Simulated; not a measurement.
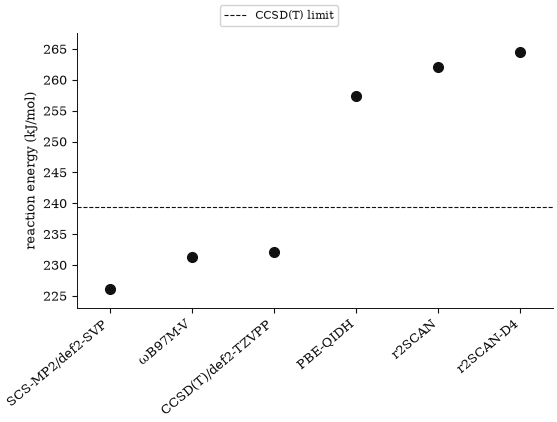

Electronic reaction energy of AlSi₂H₆OCl (O[SiH]([SiH3])[AlH][Cl]) → AlSiH₄OCl (O[SiH2][AlH][Cl]) + SiH₂ ([SiH2]) [singlet] (SMILES in brackets) at several levels (functionals in def2-TZVPP unless a basis is named), isolated molecules at PBE0-D4 triple-zeta geometries, minima by their frequencies, no zero-point or thermal terms. The line is frozen-core CCSD(T) at the basis limit (MP2 extrapolated from triple and quadruple zeta, plus CCSD(T) less MP2 in a smaller set). PBE-QIDH holds a correlation term that converges slowly with the basis, so part of the distance to the limit is basis error. No dispersion term is added to PBE-QIDH and r2SCAN. The distance of SCS-MP2/def2-SVP and CCSD(T)/def2-TZVPP to the limit includes basis error. The limit lies 7.2 kJ/mol from CCSD(T)/def2-TZVPP, so the line itself is uncertain by a part of that.

Which level comes closest to the line (CCSD(T) limit), and which misses most?

Answer. Closest CCSD(T)/def2-TZVPP (232.1 kJ/mol), against 239.3 kJ/mol; farthest r2SCAN-D4 (264.5 kJ/mol).

What range do the values span, the line included?

Answer. From 226.0 kJ/mol (SCS-MP2/def2-SVP) to 264.5 kJ/mol (r2SCAN-D4).

Note: one conformer of each flexible molecule.
